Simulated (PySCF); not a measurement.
C6H14OSi

```xyz
22

C     0.4686   -2.2541   -0.7929
C     0.0873   -1.0074   -0.4835
O     0.9465   -0.0780    0.0123
Si    2.5806   -0.2729    0.3456
C    -1.3127   -0.4381   -0.6265
C    -1.2500    0.7659   -1.5771
C    -1.7888    0.0258    0.7573
C    -2.2899   -1.4714   -1.1796
H     1.5010   -2.5874   -0.6600
H    -0.2394   -2.9792   -1.1885
H     3.3324   -0.6358   -0.8919
H     3.0255    1.0489    0.8596
H     2.7849   -1.3333    1.3765
H    -0.5447    1.5224   -1.2057
H    -0.9248    0.4562   -2.5824
H    -2.2436    1.2322   -1.6665
H    -1.0923    0.7599    1.1856
H    -1.8633   -0.8247    1.4525
H    -2.7825    0.4943    0.6805
H    -2.3705   -2.3482   -0.5191
H    -3.2919   -1.0243   -1.2662
H    -1.9904   -1.8175   -2.1805
```

Geometry: PBE0-D3(BJ)/def2-SVP.

Level of theory: PySCF, PBE0/pcSseg-1, SCF density, gas phase, non-relativistic.

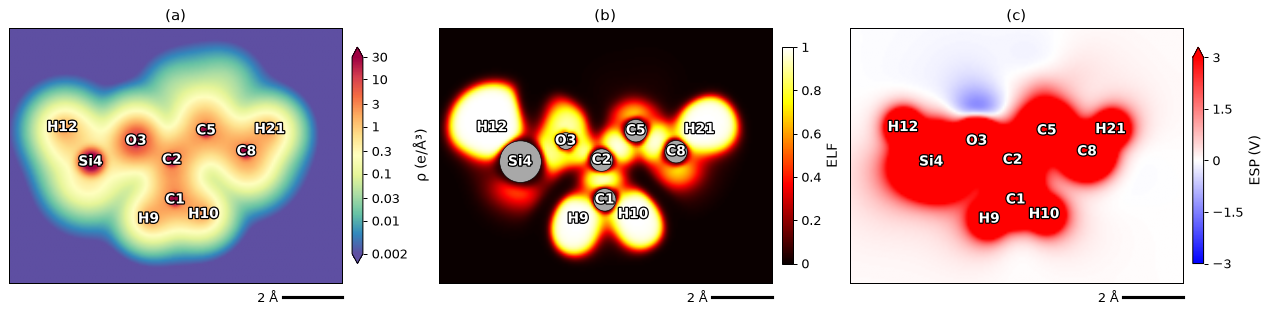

Figure 1. (a) total electron density; (b) electron localisation function; (c) molecular electrostatic potential on the plane of atoms O3, Si4 and H12. Grey discs cover the atomic cores in the ELF map.

**Interpret the plot.**

The section cuts through C, O, Si and H sites.
C–C (1.34 Å): ρ at the midpoint is about 2.3 e/Å³; the ELF peaks at about 0.95 between the atoms; a multiple bond.
C–O (1.36 Å): ρ at the midpoint is about 2.3 e/Å³, with its minimum of 1.9 e/Å³ about 0.5 Å from C; the ELF peaks at about 0.90 between the atoms; a shared but strongly polarised pair.
Si–O (1.68 Å): ρ at the midpoint is about 1 e/Å³; the ELF peaks at about 0.85 between the atoms: a shared but strongly polarised pair.
C–H (1.09 Å): ρ is about 2 e/Å³ halfway; the ELF climbs to about 1 towards the hydrogen, as it does in any bond to H (a covalent bond by its length).
C–C (1.52 Å): ρ at the midpoint is about 1.7 e/Å³; the ELF peaks at about 0.95 between the atoms (localised, covalent bonding).
The ELF also peaks beside O3, away from the bonds: lone-pair regions.
In this plane, outside the dense part of the molecule, the potential is most negative (−1.3 V) near O3.

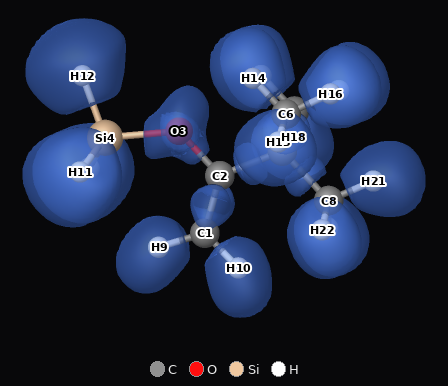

Figure 2. Isosurface of the electron localisation function at 0.75 (blue), seen across its widest extent. Core shells and regions of very low density are left out.

**Identify the bonds, lone pairs and shells in this picture.**

The ELF exceeds this value in five regions between bonded C–C atoms (shared pairs), 14 regions around hydrogen nuclei and one region on O in which the atom's valence shell and bonds are merged.

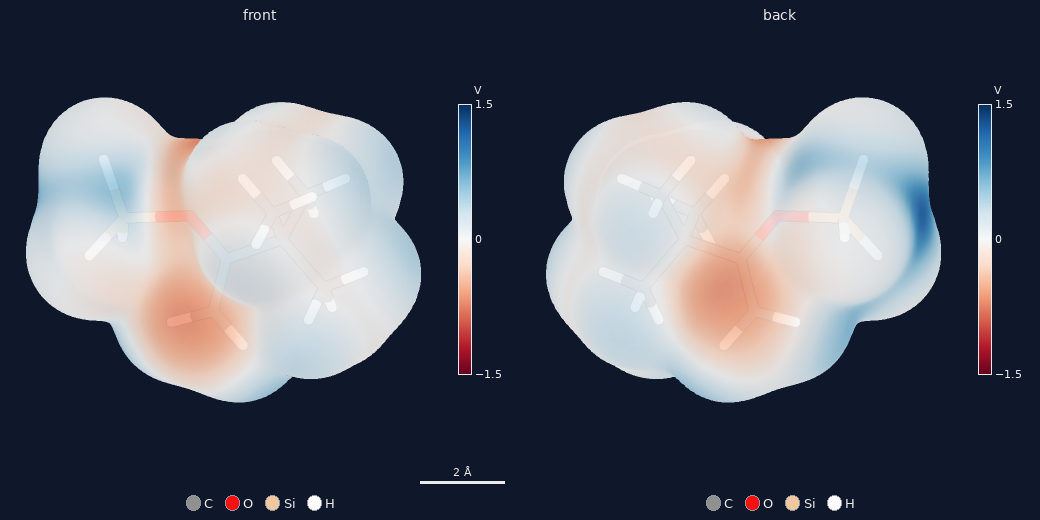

Figure 3. The molecular electrostatic potential painted on the density surface at 0.001 e/bohr³, seen from the front and from behind; red is negative and blue positive.

**Describe the electrostatic potential map.**

The most negative region (about −0.7 V, or −16 kcal/mol for a unit charge) lies over C1 and O3, the most positive (about +1.1 V, or +25 kcal/mol for a unit charge) over Si4.

Cost: the PBE0/pcSseg-1 NMR shielding run behind this (22 atoms in its input) took 89 s on one thread of Arm Neoverse N1, with a peak memory of 0.91 GiB. The host was shared with other jobs.
